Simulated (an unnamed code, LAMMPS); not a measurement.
# In2O3 with crystalline order left by the classical run (100 atoms): a short ab initio trajectory, part 2 of 3

Wanted: a short trajectory of In2O3 with crystalline order left by the classical run (100 atoms) with its pair distributions.

unnamed code; Kohn-Sham DFT, RPBE, PAW (set soft_2), plane waves.

The cell: 40 In and 60 O. The quench rate of 20 K/ps far exceeds what a furnace or splat quench reaches. The network of bonds at the start is that of the classical potential that made the cell. The Brillouin zone is sampled at Γ only, in a cell whose shortest periodic width is 11 Å.

So far. Step 3 (Single point at the start): Neighbours are counted within 2.77 Å (O-In).

### 4. Dynamics started at 900 K

A Nosé–Hoover thermostat steers the temperature while disturbing the dynamics little. The time step is 1.0 fs.

input.yaml

```yaml
crystal:
  lattice:
    - [11.2005, 0.0, 0.0]
    - [0.0, 11.2005, 0.0]
    - [0.0, 0.0, 11.2005]
  atoms:
    [... the 100 atom lines of step 3 ...]
kpoints:
  mp_grid: { grid: [1, 1, 1] }
hamiltonian:
  xc: rpbe
scf:
  occupations: { method: fermi_dirac, width: 0.025 }
output:
  forces: true
  stress: true
md:
  timestep: 1.0
  n_steps: 90
  ensemble: nvt_nose_hoover
  temperature: 900
  initial_velocities: maxwell_boltzmann
  seed: 3575
```

Command:

```console
dft run input.yaml --threads 4 --pin off --max-ram 8192MiB --backend cpu --events-out ev --progress --plain --runs-dir out
```

Numbers of over 12 decimals in the logs are rounded to 6 here.

Output:

```text
Warning: md: disabling space-group detection — thermal motion breaks the input geometry's symmetry, so no spatial operation reduces the k-mesh or symmetrises the density; time reversal is kept, so that k and −k are solved as one point where they differ and the mesh holds both, and exact exchange and, on two spinor components, a DFT+U term hold to it where the run has them: [...]
Warning: output.stress: scf.convergence.dr2_threshold = 1e-7 eV (the SCF's general default) is looser than the 1e-8 eV advised for a printed stress (1e-10 eV for each atom of the cell: 100). What an SCF threshold leaves in a stress goes as its square root, and in the free energy as the threshold itself, and one threshold admits the most on a small cell: [...]
[...]
Crystal: 100 atoms, lattice volume = 1405.116 Å³
Basis set: ecut = 420 eV, 27609 PW (Γ), exchange–correlation on 150×150×150 points (8 copies of the dense FFT grid, shifted against one another)
Bands: 540, of which v1, the nominal top of the filled ones, is band 440 counted from 1 (439 counted from 0)
Symmetry: 1 space group operations
k-points: 1
[...]
SCF iter   1: F=—  HF=-258395.599252 eV  |F-HF|=—  |Δ(HF+E_count)|=         —  Δρ=5.76e-3  dr2=4.45e-1  ethr=1.77e-3  ⟨swp⟩=6.0  Hψ=1988  notcnv=0  defer=3
[...]
SCF iter  11: F=-258395.505306 eV  HF=-258395.505306 eV  |F-HF|=5.31e-8  |Δ(HF+E_count)|=   4.29e-7  Δρ=1.59e-6  dr2=3.86e-8  ethr=1.14e-11  ⟨swp⟩=4.0  Hψ=1566  notcnv=0
SCF 1 converged in 11 iterations: F = -258395.505306 eV  dr2 = 3.86e-8
[...]
md step     0: t =     0.00 fs  T =   900.0 K  F+E_penalty+E_count = -258395.50530618 eV  E_kin = 11.517066 eV  conserved = -258383.98824028 eV  P_inst = 3.9685 GPa  (11 SCF iters)
[... from here on, the SCF cycles and remarks between the steps are left out ...]
md step     1: t =     1.00 fs  T =   899.4 K  F+E_penalty+E_count = -258395.49737858 eV  E_kin = 11.509172 eV  conserved = -258383.98820632 eV  P_inst = 3.9250 GPa  (9 SCF iters)
md step     2: t =     2.00 fs  T =   892.9 K  F+E_penalty+E_count = -258395.41368017 eV  E_kin = 11.425643 eV  conserved = -258383.98804133 eV  P_inst = 3.8962 GPa  (9 SCF iters)
md step     3: t =     3.00 fs  T =   880.6 K  F+E_penalty+E_count = -258395.25677707 eV  E_kin = 11.269056 eV  conserved = -258383.98774828 eV  P_inst = 3.8817 GPa  (9 SCF iters)
md step     4: t =     4.00 fs  T =   863.0 K  F+E_penalty+E_count = -258395.03130875 eV  E_kin = 11.044076 eV  conserved = -258383.98733285 eV  P_inst = 3.8807 GPa  (9 SCF iters)
md step     5: t =     5.00 fs  T =   840.6 K  F+E_penalty+E_count = -258394.74388734 eV  E_kin = 10.757343 eV  conserved = -258383.98680573 eV  P_inst = 3.8918 GPa  (4 SCF iters)
md step     6: t =     6.00 fs  T =   814.1 K  F+E_penalty+E_count = -258394.40292990 eV  E_kin = 10.417307 eV  conserved = -258383.98618264 eV  P_inst = 3.9132 GPa  (3 SCF iters)
md step     7: t =     7.00 fs  T =   784.1 K  F+E_penalty+E_count = -258394.01841708 eV  E_kin = 10.033978 eV  conserved = -258383.98548167 eV  P_inst = 3.9429 GPa  (3 SCF iters)
md step     8: t =     8.00 fs  T =   751.6 K  F+E_penalty+E_count = -258393.60157408 eV  E_kin = 9.618611 eV  conserved = -258383.98472423 eV  P_inst = 3.9786 GPa  (3 SCF iters)
md step     9: t =     9.00 fs  T =   717.6 K  F+E_penalty+E_count = -258393.16447617 eV  E_kin = 9.183296 eV  conserved = -258383.98393924 eV  P_inst = 4.0177 GPa  (4 SCF iters)
md step    10: t =    10.00 fs  T =   683.0 K  F+E_penalty+E_count = -258392.71959027 eV  E_kin = 8.740504 eV  conserved = -258383.98316036 eV  P_inst = 4.0575 GPa  (9 SCF iters)
md step    11: t =    11.00 fs  T =   648.8 K  F+E_penalty+E_count = -258392.27926982 eV  E_kin = 8.302584 eV  conserved = -258383.98242225 eV  P_inst = 4.0956 GPa  (4 SCF iters)
md step    12: t =    12.00 fs  T =   615.9 K  F+E_penalty+E_count = -258391.85523232 eV  E_kin = 7.881243 eV  conserved = -258383.98175694 eV  P_inst = 4.1294 GPa  (3 SCF iters)
md step    13: t =    13.00 fs  T =   585.1 K  F+E_penalty+E_count = -258391.45805415 eV  E_kin = 7.487047 eV  conserved = -258383.98119125 eV  P_inst = 4.1570 GPa  (3 SCF iters)
md step    14: t =    14.00 fs  T =   557.1 K  F+E_penalty+E_count = -258391.09671929 eV  E_kin = 7.128967 eV  conserved = -258383.98074821 eV  P_inst = 4.1766 GPa  (3 SCF iters)
md step    15: t =    15.00 fs  T =   532.5 K  F+E_penalty+E_count = -258390.77825805 eV  E_kin = 6.814027 eV  conserved = -258383.98044336 eV  P_inst = 4.1868 GPa  (4 SCF iters)
md step    16: t =    16.00 fs  T =   511.6 K  F+E_penalty+E_count = -258390.50750284 eV  E_kin = 6.547065 eV  conserved = -258383.98028270 eV  P_inst = 4.1871 GPa  (2 SCF iters)
md step    17: t =    17.00 fs  T =   494.7 K  F+E_penalty+E_count = -258390.28697702 eV  E_kin = 6.330618 eV  conserved = -258383.98026625 eV  P_inst = 4.1770 GPa  (4 SCF iters)
md step    18: t =    18.00 fs  T =   481.8 K  F+E_penalty+E_count = -258390.11692075 eV  E_kin = 6.164954 eV  conserved = -258383.98038567 eV  P_inst = 4.1570 GPa  (3 SCF iters)
md step    19: t =    19.00 fs  T =   472.6 K  F+E_penalty+E_count = -258389.99544368 eV  E_kin = 6.048224 eV  conserved = -258383.98062256 eV  P_inst = 4.1280 GPa  (3 SCF iters)
md step    20: t =    20.00 fs  T =   467.1 K  F+E_penalty+E_count = -258389.91878539 eV  E_kin = 5.976724 eV  conserved = -258383.98095185 eV  P_inst = 4.0912 GPa  (9 SCF iters)
md step    21: t =    21.00 fs  T =   464.6 K  F+E_penalty+E_count = -258389.88165525 eV  E_kin = 5.945220 eV  conserved = -258383.98135028 eV  P_inst = 4.0484 GPa  (4 SCF iters)
md step    22: t =    22.00 fs  T =   464.8 K  F+E_penalty+E_count = -258389.87762077 eV  E_kin = 5.947338 eV  conserved = -258383.98179390 eV  P_inst = 4.0014 GPa  (3 SCF iters)
md step    23: t =    23.00 fs  T =   467.0 K  F+E_penalty+E_count = -258389.89951398 eV  E_kin = 5.975971 eV  conserved = -258383.98225629 eV  P_inst = 3.9524 GPa  (4 SCF iters)
[...]
md step    83: t =    83.00 fs  T =   510.5 K  F+E_penalty+E_count = -258389.31224003 eV  E_kin = 6.532217 eV  conserved = -258383.98287687 eV  P_inst = 4.2746 GPa  (3 SCF iters)
md step    84: t =    84.00 fs  T =   511.6 K  F+E_penalty+E_count = -258389.30491763 eV  E_kin = 6.547095 eV  conserved = -258383.98279701 eV  P_inst = 4.3127 GPa  (3 SCF iters)
md step    85: t =    85.00 fs  T =   512.9 K  F+E_penalty+E_count = -258389.29877985 eV  E_kin = 6.562882 eV  conserved = -258383.98273207 eV  P_inst = 4.3510 GPa  (3 SCF iters)
md step    86: t =    86.00 fs  T =   514.2 K  F+E_penalty+E_count = -258389.29474123 eV  E_kin = 6.580509 eV  conserved = -258383.98268507 eV  P_inst = 4.3890 GPa  (2 SCF iters)
md step    87: t =    87.00 fs  T =   515.8 K  F+E_penalty+E_count = -258389.29343668 eV  E_kin = 6.600629 eV  conserved = -258383.98265905 eV  P_inst = 4.4264 GPa  (4 SCF iters)
md step    88: t =    88.00 fs  T =   517.6 K  F+E_penalty+E_count = -258389.29521822 eV  E_kin = 6.623618 eV  conserved = -258383.98265299 eV  P_inst = 4.4629 GPa  (3 SCF iters)
md step    89: t =    89.00 fs  T =   519.6 K  F+E_penalty+E_count = -258389.30018296 eV  E_kin = 6.649604 eV  conserved = -258383.98265918 eV  P_inst = 4.4983 GPa  (3 SCF iters)
md step    90: t =    90.00 fs  T =   521.9 K  F+E_penalty+E_count = -258389.30822830 eV  E_kin = 6.678517 eV  conserved = -258383.98266976 eV  P_inst = 4.5325 GPa  (8 SCF iters)
SCF converged after 8 iterations
Free energy (F): -258389.308228 eV
[...]
Internal energy: -258389.308222 eV  (E = F + TS)
E sigma→0 (E₀):  -258389.308225 eV
Entropy (-TS):   -0.000006 eV (-0.000 meV/atom)
Fermi energy:    8.203964 eV
[...]
--- Forces (eV/Å), atoms counted from 1 ---
  atom   1  In     0.64808352     0.29273969     1.78371944
  atom   2  In    -0.32742164     0.40879610    -0.21013248
  atom   3  In    -0.66300814    -1.56854127     0.42770160
  atom   4  In    -0.61939371     0.38184165    -0.06223835
  atom   5  In    -0.84046662     0.72942998     1.18199973
  atom   6  In    -1.12328951    -0.79079681    -0.05909268
  atom   7  In    -0.86774115    -1.75033610    -0.30892902
  atom   8  In    -2.13750391     0.20464694     1.22535855
  atom   9  In     1.29072318    -0.31571458     0.61091899
  atom  10  In     0.84328029    -1.25925942     0.04599812
  atom  11  In    -0.27915864     0.30525836     0.37177682
  atom  12  In     1.63971139    -0.07756572     0.56256232
  atom  13  In    -1.06438727    -0.72425784     0.02040191
  atom  14  In     1.47829012    -0.61999914     0.08622406
[...]
atom  99  O      1.25471277    -0.88657551    -0.74446355
  atom 100  O      0.50844309    -0.60995227     0.13916999
  max |Σ_I F_I| component: 4.35e-5 eV/Å
--- Stress (GPa, compression-positive) ---
        1.360301       0.464453       0.414033
        0.464453       5.190435      -2.868886
        0.414032      -2.868886       5.508499
  P = ⅓ Tr σ = 4.0197 GPa (40.197 kbar)
--- MD trajectory: 90 steps, t = 0.0 → 90.0 fs ---
  final state: T = 521.9 K   F+E_penalty+E_count = -258389.30822830 eV   E_kin = 6.678517 eV
  conserved energy: peak-to-peak 7.974e-3 eV (7.974e-5 eV/atom) over 90.0 fs
```

Wall time 18 min (4 threads of Arm Neoverse V2, shared host); peak memory 2.4 GiB.

The program notes that the SCF threshold is loose for the stress and it switched symmetry off.

Rows from the run:

```
time (fs)  T (K)  potential (meV/atom)  conserved (meV/atom)
      0.0    900                   0.0                  0.00
      6.0    814                  11.0                  0.02
     12.0    616                  36.5                  0.06
     18.0    482                  53.9                  0.08
     24.0    471                  55.7                  0.06
     30.0    495                  53.2                  0.04
     36.0    474                  56.7                  0.04
     42.0    419                  64.6                  0.06
     48.0    391                  69.3                  0.06
     54.0    404                  68.8                  0.05
     60.0    423                  67.6                  0.05
     66.0    445                  66.3                  0.06
     72.0    477                  63.6                  0.05
     78.0    502                  61.8                  0.05
     84.0    512                  62.0                  0.05
     90.0    522                  62.0                  0.06
```

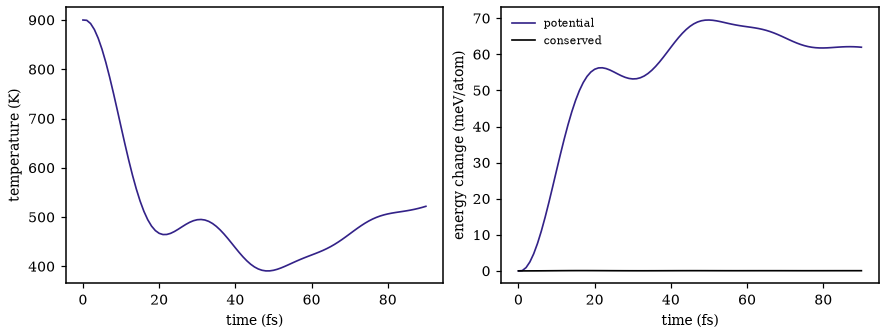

Temperature and energies against time.

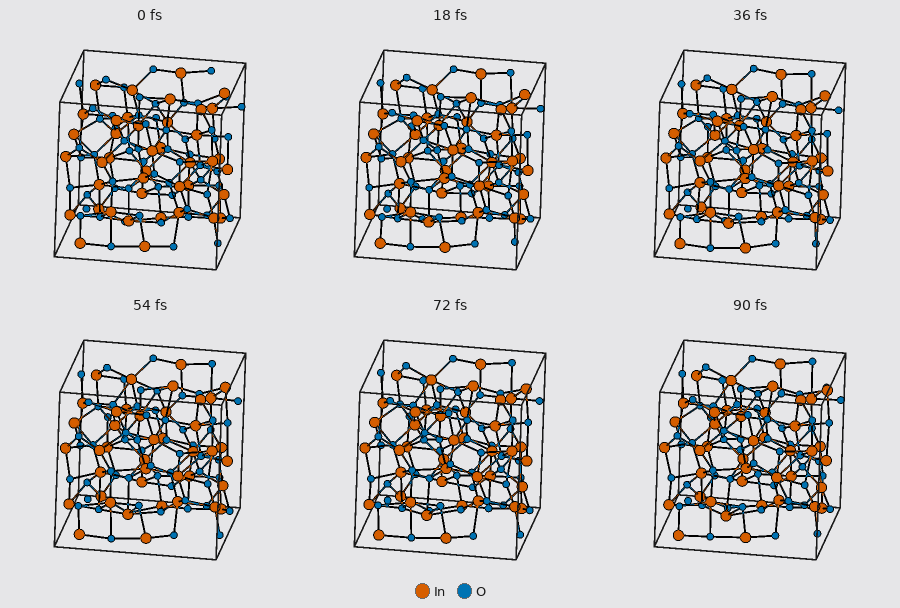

6 frames of the run. Bonds to atoms that aren't drawn are left out.

Mean square displacement from the first frame to the last: In 0.050 Å², O 0.044 Å².

Table of mean square displacement by time lag:

```
time lag (fs)  In (Å²)   O (Å²)
          1.0   1.5e-5   6.4e-5
          6.0   5.2e-4  0.00219
         10.0  0.00143  0.00573
         15.0  0.00312   0.0118
         21.0  0.00586   0.0201
         24.0  0.00746   0.0244
         30.0   0.0110   0.0324
         35.0   0.0142   0.0380
         39.0   0.0168   0.0414
         45.0   0.0207   0.0450
```

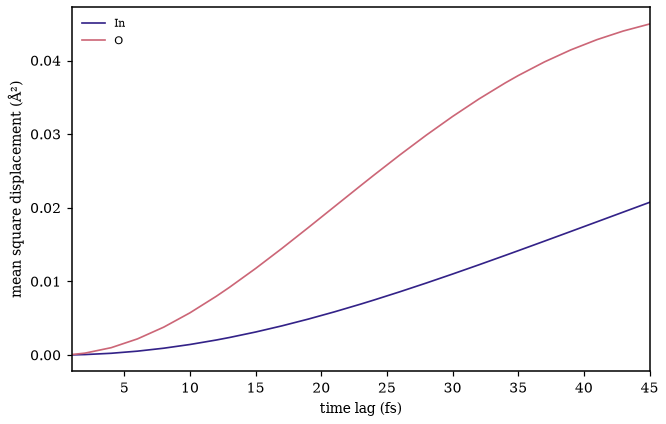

Mean square displacement, plotted against time lag.

Over the second half of 90 fs the temperature averages 455 K, rising from about 396 to 513 K (means over the first and last quarter of that half). The conserved energy stays within 0.080 meV/atom, peak to peak. From first frame to last In has the largest mean square displacement, 0.050 Å² at the end; the farthest move is 0.53 Å. The mean temperature of 455 K lies well off the 900 K of the input, so the thermostat hasn't yet brought the run to equilibrium. The count of bonds goes from 227 in the first frame to 229 in the last, by one set of cutoffs: 4 pairs passed out of them and 6 came within. The run spans 0.09 ps, too short for its means to be equilibrium values.

### 5. Local order late in the run

The g(r) is a mean over the second half; what follows it is taken at the last frame.

Bonds before and after, by the cutoffs listed below:

```
pair  bonds before  bonds after  mean before (Å)  mean after (Å)  spread before (Å)  spread after (Å)
O-In           227          229            2.221           2.243              0.118             0.167
```

Density 6.56 g/cm³, 14.05 Å³ an atom.

Mean of 17 frames. g(r), total and by pair (bins of 0.2 Å):

```
r (Å)  total   O-O  O-In  In-In
 1.90   0.13  0.00  0.28   0.00
 2.10   2.54  0.00  5.29   0.00
 2.30   1.88  0.00  3.92   0.00
 2.50   0.47  0.01  0.97   0.00
 2.70   0.33  0.49  0.32   0.00
 2.90   0.80  2.06  0.10   0.07
 3.10   1.45  3.20  0.09   1.58
 3.30   1.50  2.83  0.14   2.62
 3.50   1.06  1.59  0.37   1.94
 3.70   0.96  0.49  0.98   1.96
 3.90   1.02  0.23  1.42   1.64
 4.10   0.90  0.27  1.17   1.52
 4.30   0.79  0.73  0.87   0.66
 4.50   0.71  0.72  0.75   0.60
 4.70   0.84  0.52  1.23   0.39
 4.90   1.06  0.42  1.74   0.49
 5.10   1.21  0.71  1.82   0.53
 5.30   1.23  1.48  1.25   0.59
 5.50   1.14  2.00  0.70   0.54
```

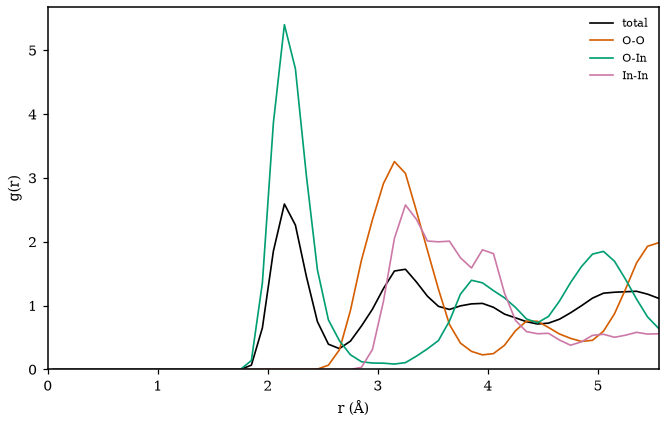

Pair distribution functions, lightly smoothed.

Bonds by pair of elements; cutoffs follow the first minimum of g(r), held within bounds set by covalent radii, and pairs that aren't listed don't count as bonded:

```
pair A-B  cutoff (Å)  bonds  mean length (Å)  spread (Å)  shortest (Å)  B about A  A about B
    O-In        2.77    229             2.24       0.167          1.95       3.82       5.72
```

How many atoms have how many bonded neighbours:

```
element  mean   3   4  5   6
     In  5.72   0   2  7  31
      O  3.82  16  39  5   0
```

Bond angles, per cent of each kind in bins of 5°:

```
angle (°)  O-In-O  In-O-In
    65–70     0.9      0.0
    70–75     4.0      0.3
    75–80    10.1      1.2
    80–85    16.6      4.2
    85–90    11.5      8.4
    90–95    11.0     13.6
   95–100     8.2     13.9
  100–105     6.6      9.3
  105–110     5.7      6.0
  110–115     3.3      5.4
  115–120     2.0      7.8
  120–125     0.4      6.3
  125–130     0.0      6.9
  130–135     0.4      5.4
  135–140     0.2      3.3
  140–145     0.5      3.6
  145–150     0.9      1.8
  150–155     2.4      0.6
  155–160     5.1      0.0
  160–165     4.4      0.6
  165–170     2.9      0.6
  170–175     2.6      0.6
  175–180     0.4      0.0
```

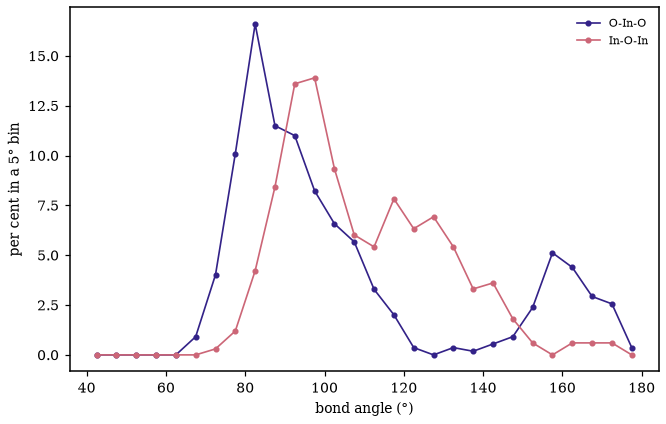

Distributions of the most common bond angles.

Bond angles (no mean is given where the spread exceeds 20°):

```
  angle  count  mean (°)  spread (°)
 O-In-O    547         -           -
In-O-In    332       109        19.6
```

Bond length by coordination (bonds to H left out):

```
element  coordination  atoms  mean bond length (Å)
     In             4      2                  2.11
     In             5      7                  2.21
     In             6     31                  2.25
      O             3     16                  2.10
      O             4     39                  2.26
      O             5      5                  2.42
```

Rings of the network by King's shortest-path rule, up to 12 atoms, one path for each pair of neighbours; H, halogens, alkali and alkaline-earth atoms are left out, and the last column divides by all other atoms, bonded or not:

```
ring size (atoms)  rings  per network atom
                4     99              0.99
                6    230               2.3
                8     56              0.56
```

First main peaks of g(r), for some of the pairs, lie near 3.2 Å (O-O), 2.2 Å (O-In) and 3.2 Å (In-In). With the cutoffs above, 78 % of In atoms have 6 and 65 % of O atoms have 4 bonded neighbours. Bonds at O atoms with 3 neighbours average 2.10 Å, against 2.42 Å at those with 5. Rings of 6 atoms are the most common (60 % of those counted); sizes run from 4 to 8.

(Part 2 of 3 ends here.)

[Logs are printed without paths, hosts, clocks, repeated set-up lines and the standing remarks that a program may print on its own settings, such as how far it seeks lower states.]

[Hosts, paths, dates, database ids (printed as entryN), source tags and the programs' standing remarks are cut or masked in the printed files.]
